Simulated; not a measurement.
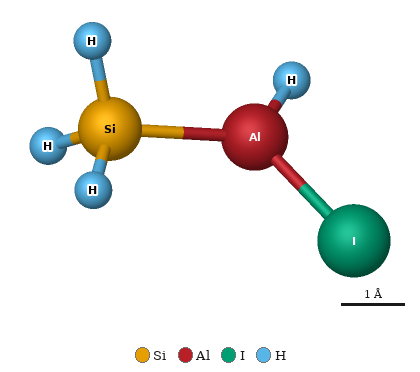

Fig. 1: The structure as given in the input (ball-and-stick view, seen at a tilt). Sticks mark near contacts.

## Nudged elastic band, with input and output: AlSiH4I

The run: nudged elastic band of AlSiH4I, SMILES [SiH3][AlH][I]. Method and program: RKS PBE-D4/def2-SVP.

It belongs to a series of runs on one base structure; here: band between the two ends.

### What the program printed
```
Engine: dft, x86_64-unknown-linux-gnu
Functional definition: PBE
  parameter kappa = 0.804
  parameter beta = 0.06672455060314922
  exchange = pbe_x(kappa = kappa, mu = beta*pi^2/3)
  correlation = pbe_c(beta = beta)
937 factors; their error is unknown
mean field evaluation 1: about -22627.4219 eV, gradient 1.6e1 eV
mean field evaluation 2: about -22627.8912 eV, gradient 1.3e1 eV
mean field evaluation 4: about -22628.6263 eV, gradient 1.3e0 eV
mean field evaluation 8: about -22628.5840 eV, gradient 1.9e-2 eV
mean field -22628.58403726 eV, -831.5851251641 hartree, gradient 9.9e-6 eV, S^2 0.000000; 0 other end points of the search recorded, 0 dependent functions left out
the calculation of the forces begins
reference -22628.58407455 eV, -831.5851265346 hartree; 28, 28 occupied and 54, 54 virtual orbitals, 937 factors
937 factors; their error is unknown
mean field evaluation 16: about -22627.4223 eV, gradient 1.6e1 eV
mean field -22628.58389121 eV, -831.5851197971 hartree, gradient 1.0e-5 eV, S^2 0.000000; 0 other end points of the search recorded, 0 dependent functions left out
[... from here on the field's lines of each further geometry are left out, up to the last ...]
NEB iter   1: max|band force component| = 2.991e-1 eV/Å  barrier→ = 0.0256 eV  barrier← = 0.0259 eV  CI = image 4  Δτ_max = 0.1513 Å  (216 SCF iters)
NEB iter   2: max|band force component| = 1.118e-1 eV/Å  barrier→ = 0.0077 eV  barrier← = 0.0080 eV  CI = image 4  Δτ_max = 0.0633 Å  (178 SCF iters)
the calculation of the forces begins
reference -22628.58432404 eV, -831.5851357032 hartree; 28, 28 occupied and 54, 54 virtual orbitals, 937 factors
937 factors; their error is unknown
mean field evaluation 352: about -22628.5841 eV, gradient 1.0e-5 eV
mean field -22628.58414243 eV, -831.5851290292 hartree, gradient 8.0e-6 eV, S^2 0.000000; 1 other end points of the search recorded, 0 dependent functions left out
the calculation of the forces begins
reference -22628.58417961 eV, -831.5851303955 hartree; 28, 28 occupied and 54, 54 virtual orbitals, 937 factors
NEB iter   3: max|band force component| = 3.435e-2 eV/Å  barrier→ = -0.0001 eV  barrier← = 0.0003 eV  CI = image 2  Δτ_max = 0.0000 Å  (356 SCF iters)
```

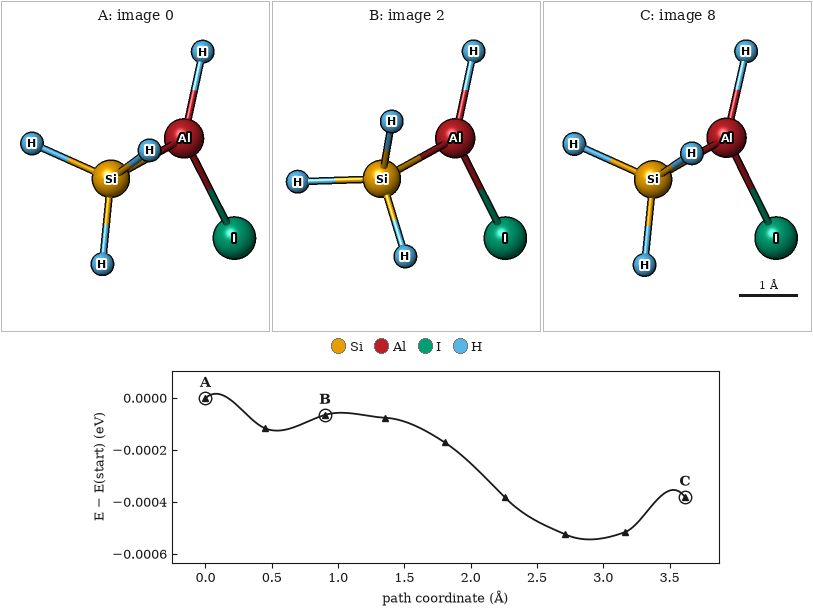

Fig. 2: Images of the last band (counted from 0; ball-and-stick, seen at a tilt) above the energy along the path; the line is a cubic interpolation that uses the forces. No image lies above both ends; the end is 0.000 eV below the start. The path is 3.62 Å long. The band converged in 3 iterations.

```
Total energy: -22628.73461024 eV, -831.5906586191 hartree
Atom 0 at    -1.007027     0.395718    -0.324874 Å, force    -0.011081     0.023646     0.016791 eV/Å
Atom 1 at     1.221363    -0.236695     0.486595 Å, force    -0.004427     0.015607     0.017151 eV/Å
Atom 2 at     2.010447    -2.579840     0.130561 Å, force    -0.007354     0.002698    -0.007651 eV/Å
Atom 3 at    -1.975389    -0.758078    -0.331575 Å, force     0.019152    -0.002830     0.000177 eV/Å
Atom 4 at    -0.907656     0.933424    -1.732422 Å, force     0.004232    -0.009163     0.001514 eV/Å
Atom 5 at    -1.575926     1.496737     0.537818 Å, force    -0.009924    -0.013019    -0.018019 eV/Å
Atom 6 at     2.234189     0.748725     1.233896 Å, force     0.009401    -0.016939    -0.009964 eV/Å
Dipole moment:    -0.079410     0.167171     0.015694 e Å
this run last wrote the band of iteration 3 to [file]
```

### The last band as extended XYZ (Å, eV, eV/Å)
```
7
Properties=species:S:1:pos:R:3:forces:R:3 image=0 energy=-22628.73451
Si   -0.9791    0.4124   -0.3865    0.0057   0.0064   0.0012
Al    1.2280   -0.2519    0.4557    0.0016   0.0149  -0.0011
I     1.6819   -2.6709    0.8778   -0.0052  -0.0075  -0.0009
H    -1.9055   -0.7569   -0.5843    0.0033  -0.0076   0.0020
H    -0.8289    1.1334   -1.7043   -0.0041  -0.0010  -0.0038
H    -1.6256    1.3786    0.5767   -0.0056  -0.0005   0.0007
H     2.4292    0.7552    0.7648    0.0043  -0.0047   0.0021
7
Properties=species:S:1:pos:R:3:forces:R:3 image=1 energy=-22628.73463
Si   -0.9935    0.4050   -0.3537   -0.0076   0.0152   0.0088
Al    1.2259   -0.2403    0.4713   -0.0037   0.0106   0.0092
I     1.8400   -2.6614    0.5012   -0.0040   0.0020  -0.0052
H    -1.9418   -0.7602   -0.4547    0.0139  -0.0003   0.0015
H    -0.8665    1.0333   -1.7212    0.0001  -0.0068   0.0018
H    -1.6014    1.4439    0.5582   -0.0048  -0.0093  -0.0114
H     2.3373    0.7798    0.9988    0.0061  -0.0115  -0.0047
7
Properties=species:S:1:pos:R:3:forces:R:3 image=2 energy=-22628.73457
Si   -1.0070    0.3957   -0.3249   -0.0111   0.0236   0.0168
Al    1.2214   -0.2367    0.4866   -0.0044   0.0156   0.0172
I     2.0104   -2.5798    0.1306   -0.0074   0.0027  -0.0077
H    -1.9754   -0.7581   -0.3316    0.0192  -0.0028   0.0002
H    -0.9077    0.9334   -1.7324    0.0042  -0.0092   0.0015
H    -1.5759    1.4967    0.5378   -0.0099  -0.0130  -0.0180
H     2.2342    0.7487    1.2339    0.0094  -0.0169  -0.0100
7
Properties=species:S:1:pos:R:3:forces:R:3 image=3 energy=-22628.73458
Si   -1.0171    0.3868   -0.3026   -0.0133   0.0307   0.0188
Al    1.2160   -0.2384    0.5025   -0.0047   0.0236   0.0196
I     2.1758   -2.4310   -0.2111   -0.0100  -0.0006  -0.0085
H    -1.9997   -0.7521   -0.2087    0.0204  -0.0066  -0.0006
H    -0.9534    0.8285   -1.7445    0.0093  -0.0114   0.0028
H    -1.5507    1.5442    0.5070   -0.0137  -0.0150  -0.0210
H     2.1291    0.6619    1.4574    0.0120  -0.0208  -0.0111
7
Properties=species:S:1:pos:R:3:forces:R:3 image=4 energy=-22628.73468
Si   -1.0263    0.3757   -0.2852   -0.0119   0.0342   0.0175
Al    1.2102   -0.2442    0.5152   -0.0028   0.0275   0.0175
I     2.3434   -2.2152   -0.5186   -0.0117  -0.0034  -0.0080
H    -2.0159   -0.7453   -0.0890    0.0183  -0.0082  -0.0012
H    -1.0046    0.7230   -1.7530    0.0126  -0.0128   0.0054
H    -1.5282    1.5814    0.4722   -0.0159  -0.0153  -0.0218
H     2.0214    0.5246    1.6584    0.0114  -0.0221  -0.0095
7
Properties=species:S:1:pos:R:3:forces:R:3 image=5 energy=-22628.73489
Si   -1.0352    0.3608   -0.2712   -0.0107   0.0344   0.0130
Al    1.2043   -0.2545    0.5239   -0.0007   0.0281   0.0136
I     2.5081   -1.9409   -0.7781   -0.0117  -0.0037  -0.0046
H    -2.0283   -0.7352    0.0282    0.0139  -0.0080  -0.0019
H    -1.0562    0.6130   -1.7572    0.0132  -0.0124   0.0081
H    -1.5074    1.6120    0.4296   -0.0133  -0.0157  -0.0197
H     1.9146    0.3447    1.8248    0.0092  -0.0226  -0.0085
7
Properties=species:S:1:pos:R:3:forces:R:3 image=6 energy=-22628.73503
Si   -1.0451    0.3408   -0.2590   -0.0077   0.0285   0.0086
Al    1.1983   -0.2685    0.5289    0.0025   0.0227   0.0065
I     2.6614   -1.6203   -0.9787   -0.0103  -0.0035  -0.0003
H    -2.0426   -0.7194    0.1418    0.0093  -0.0049  -0.0028
H    -1.1044    0.4966   -1.7564    0.0106  -0.0096   0.0102
H    -1.4852    1.6378    0.3767   -0.0094  -0.0147  -0.0153
H     1.8176    0.1329    1.9467    0.0051  -0.0184  -0.0070
7
Properties=species:S:1:pos:R:3:forces:R:3 image=7 energy=-22628.73502
Si   -1.0568    0.3137   -0.2452   -0.0067   0.0165   0.0037
Al    1.1946   -0.2830    0.5290    0.0009   0.0128   0.0015
I     2.7958   -1.2544   -1.1245   -0.0050  -0.0031   0.0010
H    -2.0583   -0.7030    0.2486    0.0061  -0.0009  -0.0030
H    -1.1487    0.3764   -1.7471    0.0064  -0.0048   0.0095
H    -1.4658    1.6535    0.3187   -0.0038  -0.0107  -0.0085
H     1.7392   -0.1032    2.0205    0.0022  -0.0097  -0.0041
7
Properties=species:S:1:pos:R:3:forces:R:3 image=8 energy=-22628.73489
Si   -1.0689    0.2825   -0.2296   -0.0035   0.0005   0.0017
Al    1.1929   -0.2966    0.5251   -0.0063   0.0015  -0.0057
I     2.8929   -0.8796   -1.2086    0.0089  -0.0032  -0.0098
H    -2.0770   -0.6738    0.3604   -0.0013  -0.0010   0.0001
H    -1.1912    0.2388   -1.7291    0.0001   0.0000  -0.0019
H    -1.4401    1.6679    0.2408   -0.0005   0.0018   0.0002
H     1.6915   -0.3393    2.0410    0.0025   0.0004   0.0155
```

The run was set up as follows.

### The input
```yaml
crystal:
  periodic: [false, false, false]
  atoms:
    - { symbol: Si, position_ang: [-0.97912, 0.412449, -0.38647] }
    - { symbol: Al, position_ang: [1.227951, -0.251909, 0.45573] }
    - { symbol: I, position_ang: [1.681861, -2.670875, 0.877799] }
    - { symbol: H, position_ang: [-1.905451, -0.756882, -0.584293] }
    - { symbol: H, position_ang: [-0.828905, 1.133427, -1.704278] }
    - { symbol: H, position_ang: [-1.625561, 1.37861, 0.576669] }
    - { symbol: H, position_ang: [2.429225, 0.75517, 0.764842] }
basis:
  gaussian: { orbitals: def2-SVP }
hamiltonian:
  xc: pbe
  dispersion: d4
neb:
  order_check: false
  images: 7
  f_tol: 0.05
  max_iterations: 60
  initial_path: idpp
  final_atoms:
    - { symbol: Si, position_ang: [-0.96537768, 0.42393762, -0.40415072] }
    - { symbol: Al, position_ang: [1.09604878, -0.34074518, 0.68504086] }
    - { symbol: I, position_ang: [2.48891639, -2.03816977, -0.50416884] }
    - { symbol: H, position_ang: [-2.16021701, 0.11763624, 0.46613026] }
    - { symbol: H, position_ang: [-1.1712072, -0.23041477, -1.74388948] }
    - { symbol: H, position_ang: [-0.93003885, 1.91995625, -0.6023548] }
    - { symbol: H, position_ang: [1.64187557, 0.14778962, 2.10339172] }
```

Launch command:
```bash
dft run input.yaml --threads 1 --pin off --max-ram 2048MiB --backend cpu --events-out ev --progress --plain --runs-dir out
```

### Summary

| quantity | value |
| --- | --- |
| outcome | converged |
| highest image above the start | 0.000 eV |
| highest image above the end | 0.000 eV |
| hardware | 1 thread of Intel Xeon (Sapphire Rapids), 64 GiB of memory available, shared host |
| wall time | 47 s |
| peak memory | 0.27 GiB |

Whether the highest image is a saddle point, and of what order, was not checked.
